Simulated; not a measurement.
# C2H6ClNSi (SMILES C[SiH2]C(=N)Cl): what the fields show

Input file:

```
crystal:
  periodic: [false, false, false]
  atoms:
    - {symbol: C, position_ang: [-1.168381, 0.437227, 1.130895]}
    - {symbol: Si, position_ang: [-0.086014, 0.817318, -0.330913]}
    - {symbol: C, position_ang: [0.969663, -0.703707, -0.744897]}
    - {symbol: N, position_ang: [0.915914, -1.778460, -0.111105]}
    - {symbol: Cl, position_ang: [2.058655, -0.456130, -2.137881]}
    - {symbol: H, position_ang: [-1.787996, 1.299607, 1.387474]}
    - {symbol: H, position_ang: [-0.559217, 0.175505, 1.998088]}
    - {symbol: H, position_ang: [-1.822350, -0.408627, 0.910776]}
    - {symbol: H, position_ang: [0.863521, 1.928834, -0.068465]}
    - {symbol: H, position_ang: [-0.865265, 1.133155, -1.555266]}
    - {symbol: H, position_ang: [1.546573, -2.501620, -0.458005]}
basis:
  gaussian: {orbitals: def2-TZVPP}
hamiltonian: {xc: pbe0, dispersion: d4}
output: {orbitals: {seedname: orbitals}}
```

Command:

```sh
dft run in.yaml --threads 4 --pin off --events-out ev --progress --plain --max-ram 10444MiB
```

Geometry: PBE0-D4/def2-TZVP.

Method: RKS PBE0-D4/def2-TZVPP.

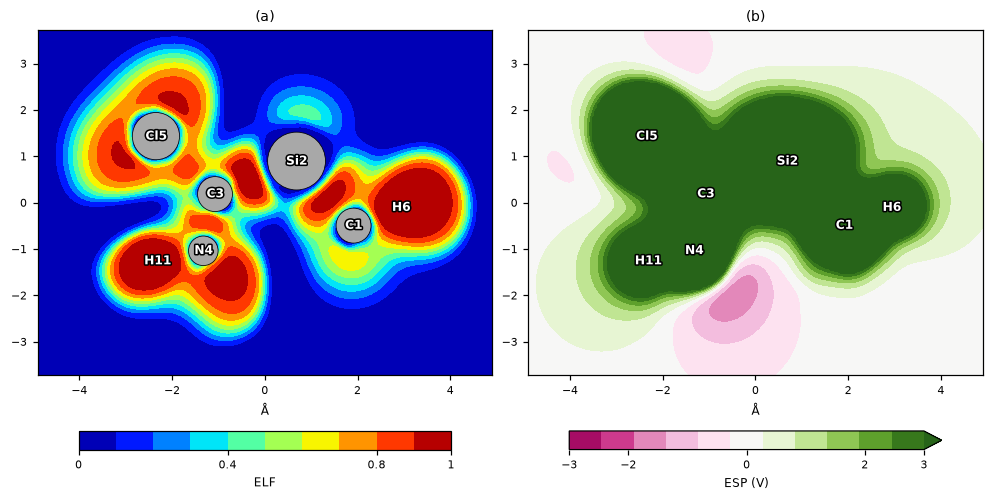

Figure 1. (a) ELF; (b) molecular electrostatic potential on the plane of atoms Si2, C3 and Cl5. Grey discs cover the atomic cores in the ELF map.

Q: Describe what can be read from this map.

A: The plane passes through C, Si, N, Cl and H nuclei. C–N (1.25 Å): the ELF peaks at about 0.90 between the atoms (a short, multiple covalent bond). C–Cl (1.79 Å): the ELF peaks at about 0.85 between the atoms; a shared electron pair. C–Si (1.86 Å): the ELF peaks at about 0.95 between the atoms (a covalent bond). N–H (1.02 Å): the ELF climbs to about 1 towards the hydrogen, as it does in any bond to H; an ordinary covalent bond to hydrogen. C–H (1.09 Å): the ELF climbs to about 1 towards the hydrogen (a covalent bond by its length). The ELF also peaks beside N4 and Cl5, away from the bonds: lone-pair regions. In this plane, outside the dense part of the molecule, the potential is most negative (−1.8 V) near N4.

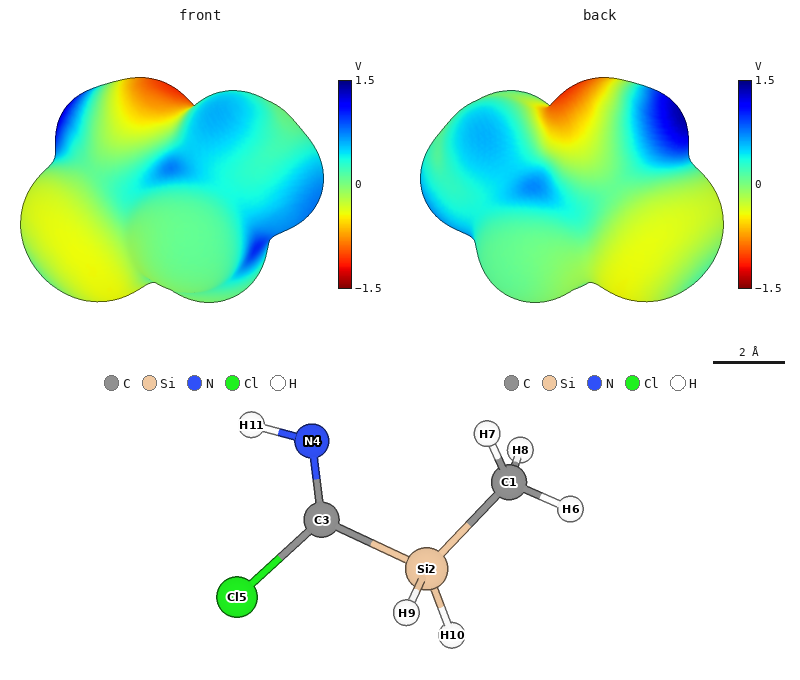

Figure 2. The electrostatic potential painted on the density surface at 0.001 e/bohr³, seen from the front and from behind; the colour scale runs from red (negative) to blue (positive). The bare structure is drawn below in the same view.

Q: Describe the electrostatic potential map.

A: The most negative region (about −1.1 V) lies over N4, the most positive (about +1.3 V) over H11. N4 is a likely acceptor of a hydrogen bond.

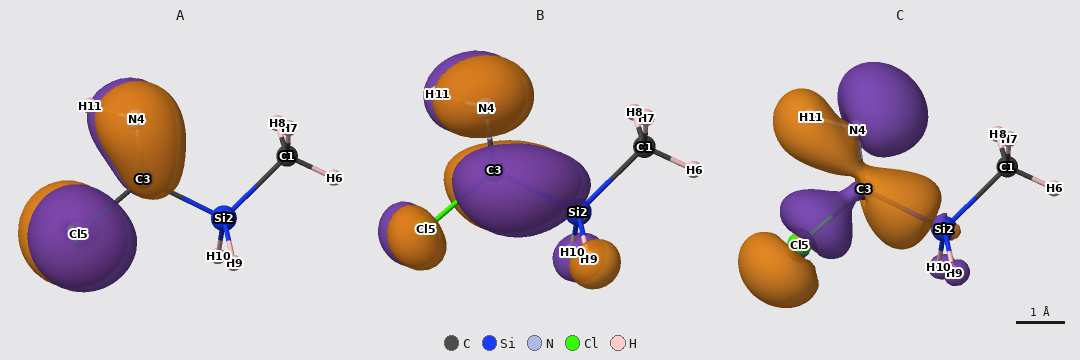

Figure 3. Three frontier orbitals at ±0.1 Å⁻³ᐟ² (orange and purple are the two phases), in no order.

Q: Which picture is the HOMO−1, the HOMO and the LUMO?

A: A is the HOMO−1 (−8.71 eV). It lies mainly on Cl5 (about 60 %), N4 (about 25 %) and C3 (about 10 %). C is the HOMO (−8.12 eV). It lies mainly on N4 (about 50 %), Cl5 (about 20 %), C3 (about 15 %), Si2 (about 10 %) and H11 (about 5 %). B is the LUMO (−1.02 eV). It lies mainly on C3 (about 35 %), N4 (about 35 %), Si2 (about 15 %) and Cl5 (about 10 %); π-antibonding (π*) across C3–N4.

Q: What is the HOMO–LUMO gap?

A: 7.10 eV between the orbital energies.

Run time: the PBE0-D4/def2-TZVPP single point behind this (11 atoms in its input) took 3 s of wall time on 4 threads of Intel Xeon Platinum 8488C. The host was shared, so the time is rough. The program was a development build.
